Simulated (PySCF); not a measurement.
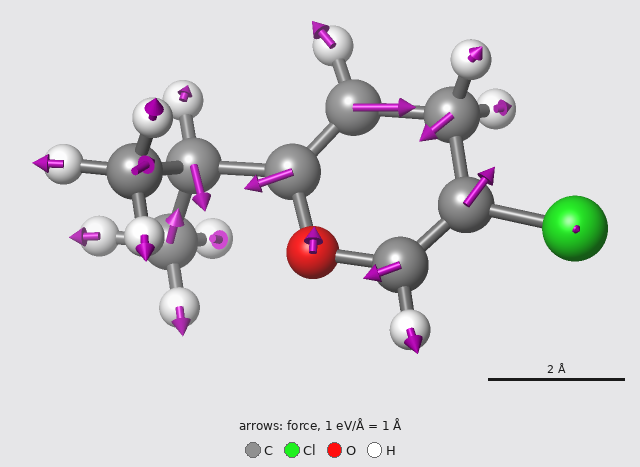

Starting geometry of C$_{8}$H$_{11}$ClO with the computed forces as purple arrows. The picture is a ball-and-stick view, seen from a free direction.

The start comes from GFN2-xTB.

All numbers below come from PBE0-D3(BJ)/def2-SVP geometry optimisation, gas phase (PySCF). 

Question: What follows when this structure is relaxed?

Answer: It isn't relaxed: the largest force vector, on a C atom, is 0.95 eV/Å. The final displacements follow the starting forces only in part (cosine between the two patterns 0.41). The atom that moves furthest after the best rigid fit is an H atom (0.041 Å). Largest moves by element: H 0.041 Å, C 0.020 Å, O 0.017 Å, Cl 0.011 Å. Among the contacts that change: C–H 1.078 → 1.092 Å, C–C 1.327 → 1.337 Å, C–H 1.098 → 1.107 Å, C–C 1.507 → 1.500 Å. The energy falls by 0.054 eV in 4 geometry steps.

The PBE0-D3(BJ)/def2-SVP geometry optimisation behind this (21 atoms in its input) took 5 min of wall time on one thread (processor not recorded).
